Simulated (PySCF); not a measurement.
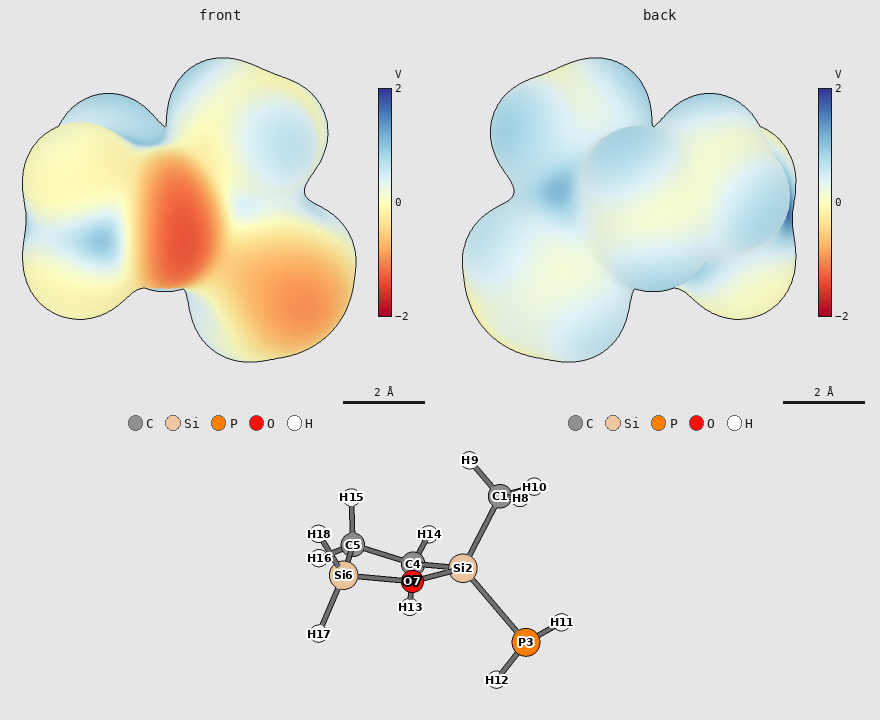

Figure 1: C3H11OPSi2. The molecular electrostatic potential painted on the density surface at 0.002 e/bohr³, seen from the front and from behind; red is negative and blue positive. The bare structure is drawn below in the same view.

Geometry: GFN2-xTB.

These are results of PBE0/def2-SVPD, SCF density, gas phase in PySCF, not measurements.

```xyz
18

C     1.1837    1.8048   -0.7356
Si    0.7239    0.2670    0.2869
P     2.4082   -0.3057    1.6511
C    -0.1509   -1.0926   -0.7554
C    -1.6532   -0.7836   -0.7091
Si   -2.0203    0.0400    0.9729
O    -0.5292    0.6323    1.2895
H     1.4729    2.6196   -0.0791
H     0.3488    2.1454   -1.3398
H     2.0197    1.5992   -1.3964
H     3.2806   -0.5757    0.6122
H     2.0500   -1.6381    1.7695
H     0.0295   -2.0673   -0.2971
H     0.2023   -1.1606   -1.7845
H    -1.8934   -0.0785   -1.5073
H    -2.2378   -1.6819   -0.9051
H    -2.3368   -0.9097    2.0345
H    -2.9069    1.1917    0.8813
```

Which sites attract a positive test charge, and which a negative one?

A positive charge is drawn to the negative regions and a negative charge to the positive ones. The most negative region (about −1.3 V) lies over O7, the most positive (about +1.5 V) over Si6. O7 is a likely acceptor of a hydrogen bond.

What dipole moment does the calculation give?

Its dipole moment is 2.33 D.

Timing: the TDDFT PBE0/def2-SVPD run behind this (18 atoms in its input) took 66 s (wall time) on one thread of Arm Neoverse V2, with a peak memory of 0.95 GiB. The host was shared with other jobs, which can slow a run.
